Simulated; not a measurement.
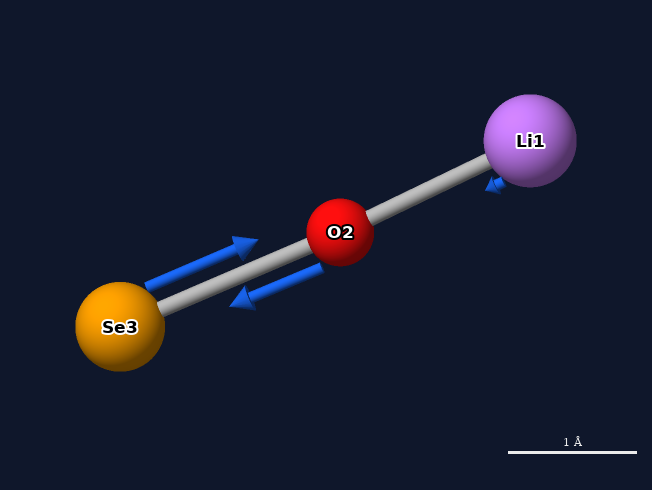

Arrows show the forces on the atoms, 0.3 Å of arrow for 1 eV/Å; forces under a tenth of the largest aren't drawn. The species is neutral and a spin doublet. Level of theory: r2SCAN-D4/def2-TZVPP.

> On which atom is the force largest, and how large is it?

On Se3: 3.22 eV/Å.

> Which bond do the forces act along most?

O2–Se3, now 1.895 Å: the forces pull its atoms together, so a first step downhill shortens it.

List the force components in the frame of the picture (x right, y up, z towards the viewer), in eV/Å.

```json
{"atom": "Li1", "Fx": "−0.49", "Fy": "−0.24", "Fz": "−0.09"}
{"atom": "O2", "Fx": "−2.44", "Fy": "−1.02", "Fz": "−0.36"}
{"atom": "Se3", "Fx": "2.93", "Fy": "1.26", "Fz": "0.44"}
```

Cost: the r2SCAN-D4/def2-TZVPP run behind this (3 atoms in its input) took 11 s (wall time) on 2 threads (processor not recorded). The program was a development build.
